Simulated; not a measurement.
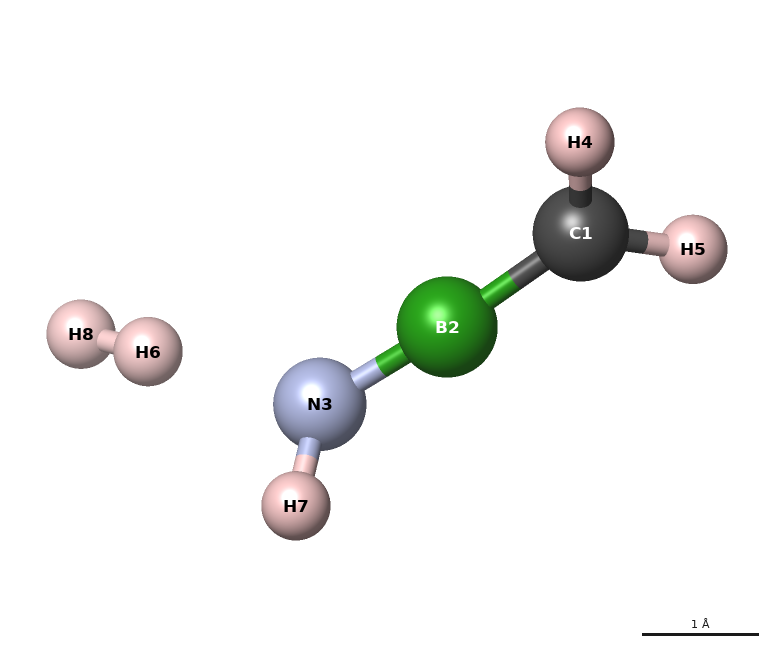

The species has charge −1 and is a spin singlet. The geometry was computed by an optimisation with PBE-D4/def2-SVPD. No frequency run is at hand to confirm it as a minimum.

Estimate the angles B2–C1–H4, B2–C1–H5, H4–C1–H5, C1–B2–N3, B2–N3–H7.

```json
{"angle": "B2–C1–H4", "degrees": "122.7"}
{"angle": "B2–C1–H5", "degrees": "122.8"}
{"angle": "H4–C1–H5", "degrees": "114.5"}
{"angle": "C1–B2–N3", "degrees": "174.9"}
{"angle": "B2–N3–H7", "degrees": "118.0"}
```

The calculation behind this (8 atoms in its input) took 62 s of wall time on 2 threads of Arm Neoverse V1. The host was shared, so the time is rough. The program was a development build.
